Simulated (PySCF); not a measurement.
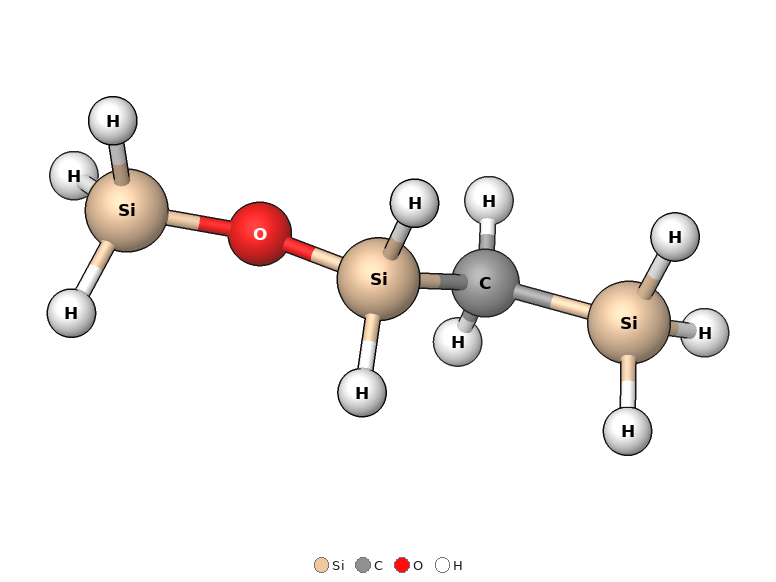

The geometry was computed by an optimisation with PBE0-D3(BJ)/def2-SVP. No frequency run is at hand to confirm it as a minimum. Program: PySCF 2.14.0.

Compare dipole (D), HOMO energy (eV) at these levels: BHandHLYP/aug-pcX-1 (pcseg-1 on H) (def2-SVPD on Si); PBE0/def2-SVPD; PBE0/def2-SVPD in acetonitrile (IEF-PCM); PBE0/def2-SVPD in dichloromethane (IEF-PCM); PBE0/pcSseg-1 in acetonitrile (IEF-PCM); PBE0/pcSseg-1 in dichloromethane (IEF-PCM).

```csv
level,dipole (D),HOMO energy (eV)
BHandHLYP/aug-pcX-1 (pcseg-1 on H) (def2-SVPD on Si),0.43,−9.84
PBE0/def2-SVPD,0.50,−8.55
PBE0/def2-SVPD in acetonitrile (IEF-PCM),0.67,−8.45
PBE0/def2-SVPD in dichloromethane (IEF-PCM),0.64,−8.46
PBE0/pcSseg-1 in acetonitrile (IEF-PCM),0.54,−8.47
PBE0/pcSseg-1 in dichloromethane (IEF-PCM),0.53,−8.47
```

Time and hardware: 6 timed runs behind this (inputs of 15 atoms) needed 9.9 to 27 s of wall time each (median 17 s), on one thread of Arm Neoverse V2. The hosts were shared with other jobs, which can slow a run.
